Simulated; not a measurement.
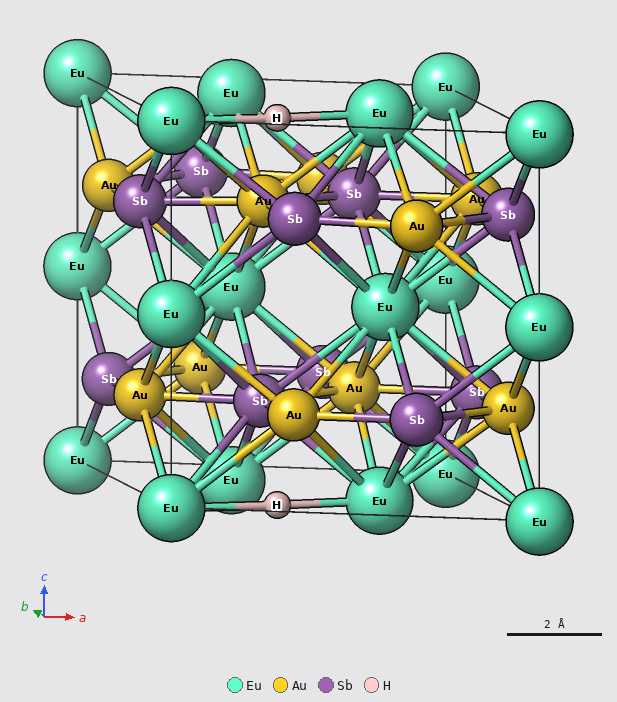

*The structure as given in the input (ball-and-stick view of the cell of the calculation, seen slightly off an axis). An atom can appear more than once, as a periodic image.*

# Geometry relaxation of Eu6Sb6Au6H (part 1 of 4)

The run: geometry relaxation of Eu6Sb6Au6H (defect cell, 19 atoms in the cell). Method and program: DFT PBE, scalar-relativistic, plane waves, PAW.

The run did not end well. It belongs to a series of runs on one base structure; here: H_i, charge +0, atoms relaxed at the host's cell.

Input file:
```yaml
crystal:
  lattice:
    - [-7.1078165475, 4.1036998036, 0.0]
    - [7.1078165532, 4.1036997938, 0.0]
    - [0.0, 0.0, -8.3734512709]
  atoms:
    - { symbol: Eu, position: [0.6532920451, 0.3438803716, -0.0019232679], spin: 7.54 }
    - { symbol: Eu, position: [0.3333333333, 0.6666666667, 0.0], spin: 7.54 }
    - { symbol: Eu, position: [-0.0048214203, -0.0207131157, 0.0008903938], spin: 7.54 }
    - { symbol: Eu, position: [1.0, 0.0, 0.5], spin: 7.54 }
    - { symbol: Eu, position: [0.6666666667, 0.3333333333, 0.5], spin: 7.54 }
    - { symbol: Eu, position: [0.3333333333, 0.6666666667, 0.5], spin: 7.54 }
    - { symbol: Au, position: [0.3347712558, 0.33305295, 0.7621130944] }
    - { symbol: Au, position: [1.0, 0.6666666667, 0.75] }
    - { symbol: Au, position: [0.6666666667, 0.0, 0.75] }
    - { symbol: Au, position: [0.0, 0.3333333333, 0.25] }
    - { symbol: Au, position: [0.6666666667, 0.6666666667, 0.25] }
    - { symbol: Au, position: [0.3390095944, 0.0249272921, 0.24795326] }
    - { symbol: Sb, position: [0.3244715884, 0.3264034832, 0.2468526634] }
    - { symbol: Sb, position: [1.0, 0.6666666667, 0.25] }
    - { symbol: Sb, position: [0.6666666667, 0.0, 0.25] }
    - { symbol: Sb, position: [0.0, 0.3333333333, 0.75] }
    - { symbol: Sb, position: [0.6666666667, 0.6666666667, 0.75] }
    - { symbol: Sb, position: [0.3356750748, 0.0002202652, 0.7573539703] }
    - { symbol: H, position: [0.3294734562, 0.1617607028, -0.0019295898] }
basis:
  ecutwfc: 420
  xc_grid: 2
kpoints:
  mp_grid: { grid: [3, 3, 3], shift: [0.0, 0.0, 0.0] }
hamiltonian:
  xc: pbe
scf:
  occupations: { method: gaussian, width: 0.05 }
  lower_state_search: "off"
output:
  forces: true
  stress: false
  eigenvalues: true
  populations: true
  write_density: true
  write_potential: true
  elf: true
  volumetric_format: npy
magnetization:
  spin_polarized: true
relax:
  adjacent_minimum: "off"
  f_tol: 0.03
  max_steps: 40
```

Run on 8 threads of Arm Neoverse V2, 24 GiB of memory available, shared host.

Launch command:
```bash
dft run input.yaml --threads 8 --pin off --max-ram 14336MiB --backend cpu --events-out ev --progress --plain --runs-dir out
```

The program's output:
```
Eu: projections on atomic orbitals take those of the free atom [Kr 4d10] 4f7 5s2 5p6 5d0 6s2, of charge +0.00 (hamiltonian.pseudopotentials.projection_atoms); the dataset's partial waves leave at most 1.0e-3 of an orbital's norm unspanned inside its sphere
Engine: dft, aarch64-unknown-linux-gnu
Pseudopotentials: kind: paw
Pseudopotential: Eu, paw, valence charge 17, recommended cutoff 420 eV (normal), Eu.paw
Pseudopotential: Au, paw, valence charge 19, recommended cutoff 420 eV (normal), Au.paw
Pseudopotential: Sb, paw, valence charge 15, recommended cutoff 420 eV (normal), Sb.paw
Pseudopotential: H, paw, valence charge 1, recommended cutoff 420 eV (normal), H.paw
Functional definition: PBE
  parameter kappa = 0.804
  parameter beta = 0.06672455060314922
  exchange = pbe_x(kappa = kappa, mu = beta*pi^2/3)
  correlation = pbe_c(beta = beta)
Crystal: 19 atoms, lattice volume = 488.479 Å³
Basis set: ecut = 420 eV, 9585 PW (Γ), exchange–correlation on 120×120×120 points (8 copies of the dense FFT grid, shifted against one another)
Bands: 212, of which v1, the nominal top of the filled ones, is band 154 counted from 1 (153 counted from 0)
Symmetry: 1 space group operations
Space group: P1 (ITA 1), of the structure as read, at distance tolerance 7.9e-5 Å
Magnetic group: BNS 1.1 (UNI 1), of the structure as read, at distance tolerance 7.9e-5 Å
k-points: 14 of 27 (time reversal used)
Non-local potential: Eu, projectors of the file, l = 0: 3, l = 1: 2, l = 2: 2, l = 3: 3
Non-local potential: Au, projectors of the file, l = 0: 3, l = 1: 2, l = 2: 2, l = 3: 1
Non-local potential: Sb, projectors of the file, l = 0: 2, l = 1: 2, l = 2: 2, l = 3: 2
Non-local potential: H, projectors of the file, l = 0: 2, l = 1: 1
PAW form: soft (Blöchl's): semilocal exchange-correlation on the pseudo side does not see the compensation charge
PAW one-centre angular grid: Eu, 590 points (default); XC on 64 Gauss nodes
PAW one-centre angular grid: Au, 590 points (default); XC on 64 Gauss nodes
PAW one-centre angular grid: Sb, 590 points (default); XC on 64 Gauss nodes
PAW one-centre angular grid: H, 110 points (default); XC on 64 Gauss nodes
Initial density: superposition of atomic densities (chi_scale 0.1, normalization cell)
Starting moments: Σ|m| = 45.24 μB on 6 of 19 sites
Initial wavefunctions: pseudopotential atomic-orbital guess
Functional: x = pbe(κ = 0.804, μ = 0.2195149727645171), c = pbe(β = 0.06672455060314922)
SCF iter   1: F=—  HF=-170426.673404 eV  |F-HF|=—  |Δ(HF+E_count)|=         —  Δρ=2.21e-1 (↑2.21e-1 ↓1.60e-1)  dr2=5.36e1  dr2_m=1.57e2  M=43.424 μB ∫|m|=45.416 μB  β_m=1.00  ethr=3.10e-3  ⟨swp⟩=6.0  Hψ=21390  notcnv=0  defer=3
preconditioner: auto → Kerker (q_TF=auto, 2.525 Å⁻¹)  [metal: Δε(μ)=0.008 eV  Ē_g=8.947 eV  σ=0.050 eV  W_gap=0.09  n_scr=144 (ndim 8)  ℏωp=23.0 eV  f_vac=0.000  D(μ)=8.09/eV (n_scr^D=40)]
spin=Collinear: Kerker preconditioning applied to the charge; magnetization (m = ρ↑ − ρ↓) channel mixes plain (no charge-response kernel on spin).
SCF iter   2: F=—  HF=-170386.439046 eV  |F-HF|=—  |Δ(HF+E_count)|=    4.02e1  Δρ=4.20e-2 (↑4.20e-2 ↓2.47e-2)  dr2=9.97e0  dr2_m=3.73e0  M=42.294 μB ∫|m|=43.555 μB  β_m=1.00  ethr=3.10e-3  ⟨swp⟩=3.5  Hψ=14021  notcnv=0  defer=843
SCF iter   3: F=—  HF=-170402.587936 eV  |F-HF|=—  |Δ(HF+E_count)|=    1.61e1  Δρ=7.69e-3 (↑7.69e-3 ↓6.80e-3)  dr2=9.34e-1  dr2_m=4.62e-2  M=41.675 μB ∫|m|=42.526 μB  β_m=0.30  ethr=3.10e-3  ⟨swp⟩=4.5  Hψ=12395  notcnv=0  defer=869
SCF iter   4: F=—  HF=-170416.936332 eV  |F-HF|=—  |Δ(HF+E_count)|=    1.43e1  Δρ=1.01e-2 (↑1.01e-2 ↓5.63e-3)  dr2=1.01e0  dr2_m=7.58e-2  M=41.956 μB ∫|m|=42.722 μB  β_m=1.00  ethr=3.04e-4  ⟨swp⟩=7.0  Hψ=15119  notcnv=0  defer=900
SCF iter   5: F=—  HF=-170425.425692 eV  |F-HF|=—  |Δ(HF+E_count)|=    8.49e0  Δρ=6.47e-3 (↑6.47e-3 ↓4.44e-3)  dr2=5.45e-1  dr2_m=1.83e-2  M=41.841 μB ∫|m|=42.521 μB  β_m=1.00  ethr=3.04e-4  ⟨swp⟩=5.8  Hψ=12044  notcnv=0  defer=906
SCF iter   6: F=—  HF=-170431.580008 eV  |F-HF|=—  |Δ(HF+E_count)|=    6.15e0  Δρ=2.24e-1 (↑2.24e-1 ↓6.21e-3)  dr2=3.00e2  dr2_m=5.63e1  M=36.317 μB ∫|m|=36.754 μB  β_m=0.30  ethr=1.78e-4  ⟨swp⟩=6.9  Hψ=15025  notcnv=0  defer=930
SCF iter   7: F=—  HF=-170429.799285 eV  |F-HF|=—  |Δ(HF+E_count)|=    1.78e0  Δρ=3.75e-2 (↑3.75e-2 ↓2.92e-2)  dr2=6.02e-1  dr2_m=4.94e0  M=41.648 μB ∫|m|=42.215 μB  β_m=0.30  ethr=1.78e-4  ⟨swp⟩=6.6  Hψ=14589  notcnv=0  defer=903
SCF iter   8: F=—  HF=-170430.949727 eV  |F-HF|=—  |Δ(HF+E_count)|=    1.15e0  Δρ=2.54e-2 (↑2.54e-2 ↓2.03e-2)  dr2=3.75e-1  dr2_m=2.30e0  M=41.594 μB ∫|m|=42.150 μB  β_m=0.30  ethr=1.78e-4  ⟨swp⟩=4.6  Hψ=13090  notcnv=0  defer=915
Mixer restart at iter 8: flushing history
spin-set hold released at iteration 8 (site moments contracting): the magnetisation degrees of freedom join the quasi-Newton model from the next iteration; the mixer history was flushed
SCF iter   9: F=—  HF=-170431.492511 eV  |F-HF|=—  |Δ(HF+E_count)|=   5.43e-1  Δρ=1.42e-2 (↑9.17e-3 ↓1.42e-2)  dr2=3.73e-1  dr2_m=5.62e-1  M=41.694 μB ∫|m|=42.277 μB  β_m=0.45  ethr=1.22e-4  ⟨swp⟩=5.1  Hψ=12298  notcnv=0  defer=936
SCF iter  10: F=—  HF=-170432.265789 eV  |F-HF|=—  |Δ(HF+E_count)|=   7.73e-1  Δρ=4.92e-2 (↑4.92e-2 ↓7.03e-3)  dr2=1.29e1  dr2_m=3.11e0  M=41.033 μB ∫|m|=41.554 μB  β_m=0.27  ethr=1.21e-4  ⟨swp⟩=6.2  Hψ=14688  notcnv=0  defer=910  recentre
SCF iter  11: F=—  HF=-170432.153580 eV  |F-HF|=—  |Δ(HF+E_count)|=   1.12e-1  Δρ=2.34e-2 (↑2.34e-2 ↓5.85e-3)  dr2=2.06e0  dr2_m=8.68e-1  M=41.571 μB ∫|m|=42.148 μB  β_m=0.24  ethr=1.21e-4  ⟨swp⟩=5.3  Hψ=15206  notcnv=0  defer=864
SCF iter  12: F=—  HF=-170432.091248 eV  |F-HF|=—  |Δ(HF+E_count)|=   6.23e-2  Δρ=1.20e-2 (↑1.20e-2 ↓8.42e-4)  dr2=7.13e-1  dr2_m=1.66e-1  M=41.792 μB ∫|m|=42.433 μB  β_m=0.26  ethr=1.21e-4  ⟨swp⟩=6.1  Hψ=12354  notcnv=0  defer=888
SCF iter  13: F=—  HF=-170432.055243 eV  |F-HF|=—  |Δ(HF+E_count)|=   3.60e-2  Δρ=9.96e-3 (↑9.96e-3 ↓7.77e-4)  dr2=5.41e-1  dr2_m=1.07e-1  M=41.766 μB ∫|m|=42.390 μB  β_m=0.63  ethr=1.21e-4  ⟨swp⟩=3.8  Hψ=7199  notcnv=0  defer=887
SCF iter  14: F=—  HF=-170432.009156 eV  |F-HF|=—  |Δ(HF+E_count)|=   4.61e-2  Δρ=8.42e-3 (↑8.42e-3 ↓3.07e-4)  dr2=4.22e-1  dr2_m=8.00e-2  M=41.692 μB ∫|m|=42.277 μB  β_m=0.41  ethr=1.21e-4  ⟨swp⟩=6.1  Hψ=8967  notcnv=0  defer=911
SCF iter  15: F=—  HF=-170431.993781 eV  |F-HF|=—  |Δ(HF+E_count)|=   1.54e-2  Δρ=4.66e-3 (↑4.66e-3 ↓3.67e-4)  dr2=1.26e-1  dr2_m=2.43e-2  M=41.742 μB ∫|m|=42.344 μB  β_m=0.62  ethr=1.21e-4  ⟨swp⟩=5.4  Hψ=9029  notcnv=0  defer=902
SCF iter  16: F=—  HF=-170431.988481 eV  |F-HF|=—  |Δ(HF+E_count)|=   5.30e-3  Δρ=3.37e-3 (↑3.37e-3 ↓2.00e-4)  dr2=6.88e-2  dr2_m=1.25e-2  M=41.745 μB ∫|m|=42.346 μB  β_m=0.45  ethr=4.11e-5  ⟨swp⟩=4.8  Hψ=6881  notcnv=0  defer=915
SCF iter  17: F=—  HF=-170431.983898 eV  |F-HF|=—  |Δ(HF+E_count)|=   4.58e-3  Δρ=1.75e-3 (↑1.75e-3 ↓1.34e-4)  dr2=1.48e-2  dr2_m=3.53e-3  M=41.717 μB ∫|m|=42.303 μB  β_m=0.40  ethr=2.24e-5  ⟨swp⟩=5.2  Hψ=8523  notcnv=0  defer=935
SCF iter  18: F=—  HF=-170431.983384 eV  |F-HF|=—  |Δ(HF+E_count)|=   5.14e-4  Δρ=5.75e-4 (↑5.75e-4 ↓9.19e-5)  dr2=1.74e-3  dr2_m=3.81e-4  M=41.729 μB ∫|m|=42.319 μB  β_m=0.36  ethr=4.82e-6  ⟨swp⟩=4.1  Hψ=7119  notcnv=0  defer=897
SCF iter  19: F=—  HF=-170431.983314 eV  |F-HF|=—  |Δ(HF+E_count)|=   6.94e-5  Δρ=2.67e-4 (↑2.67e-4 ↓7.45e-5)  dr2=6.72e-4  dr2_m=7.94e-5  M=41.731 μB ∫|m|=42.322 μB  β_m=0.37  ethr=5.67e-7  ⟨swp⟩=2.7  Hψ=6448  notcnv=0  defer=881
SCF iter  20: F=—  HF=-170431.983315 eV  |F-HF|=—  |Δ(HF+E_count)|=   1.89e-7  Δρ=3.67e-4 (↑3.67e-4 ↓4.65e-5)  dr2=6.62e-4  dr2_m=1.53e-4  M=41.728 μB ∫|m|=42.317 μB  β_m=0.31  ethr=2.19e-7  ⟨swp⟩=2.5  Hψ=6221  notcnv=0  defer=881
SCF iter  21: F=—  HF=-170431.983296 eV  |F-HF|=—  |Δ(HF+E_count)|=   1.88e-5  Δρ=2.08e-4 (↑2.08e-4 ↓3.10e-5)  dr2=2.05e-4  dr2_m=4.62e-5  M=41.727 μB ∫|m|=42.316 μB  β_m=0.37  ethr=2.16e-7  ⟨swp⟩=2.1  Hψ=5511  notcnv=0  defer=879
SCF iter  22: F=—  HF=-170431.983292 eV  |F-HF|=—  |Δ(HF+E_count)|=   3.43e-6  Δρ=1.04e-4 (↑1.04e-4 ↓2.40e-5)  dr2=9.39e-5  dr2_m=1.23e-5  M=41.729 μB ∫|m|=42.320 μB  β_m=0.32  ethr=6.67e-8  ⟨swp⟩=2.0  Hψ=7762  notcnv=0  defer=874
SCF iter  23: F=—  HF=-170431.983289 eV  |F-HF|=—  |Δ(HF+E_count)|=   3.08e-6  Δρ=8.86e-5 (↑8.86e-5 ↓1.60e-5)  dr2=5.58e-5  dr2_m=9.55e-6  M=41.728 μB ∫|m|=42.319 μB  β_m=0.27  ethr=3.06e-8  ⟨swp⟩=1.8  Hψ=5648  notcnv=0  defer=875
SCF iter  24: F=-170431.983272 eV  HF=-170431.983288 eV  |F-HF|=1.61e-5  |Δ(HF+E_count)|=   1.59e-6  Δρ=5.25e-5 (↑5.25e-5 ↓1.14e-5)  dr2=1.99e-5  dr2_m=2.82e-6  M=41.727 μB ∫|m|=42.318 μB  ethr=7.33e-9  ⟨swp⟩=18.5  Hψ=59439  notcnv=0
SCF 1 converged in 24 iterations: F = -170431.983272 eV  dr2 = 1.99e-5
  greatest PAW one-centre occupation: 1.000 electrons in one spin orbital (limit 2), on the Au atom at site 8 (counted from 0), in its partial waves of l = 0
relax step   1: F+E_penalty+E_count = -170431.98327154 eV  Δ(F+E_penalty+E_count) = +0.000e0 eV  max|allowed force component| = 1.487e0 eV/Å  Δτ_max = 0.0000 Å  (24 SCF iters, dr2 threshold 2.25e-5 eV, accepted)
Initial density: handed on by an earlier stage of this run
Starting moments: Σ|m| = 45.24 μB on 6 of 19 sites; this step starts from the density that it was given
Initial wavefunctions: those handed on with the density
iter 1 solved again at ethr=3.34e-4 eV; its pass at ethr=3.10e-3 eV (dr2=1.03e0 eV) is discarded
```

Timing: the PBE relaxation behind this (19 atoms in its input) was stopped at its time limit after 31 min of wall time on 8 threads of Arm Neoverse V2. The machine was shared with other jobs. The program was a development build.
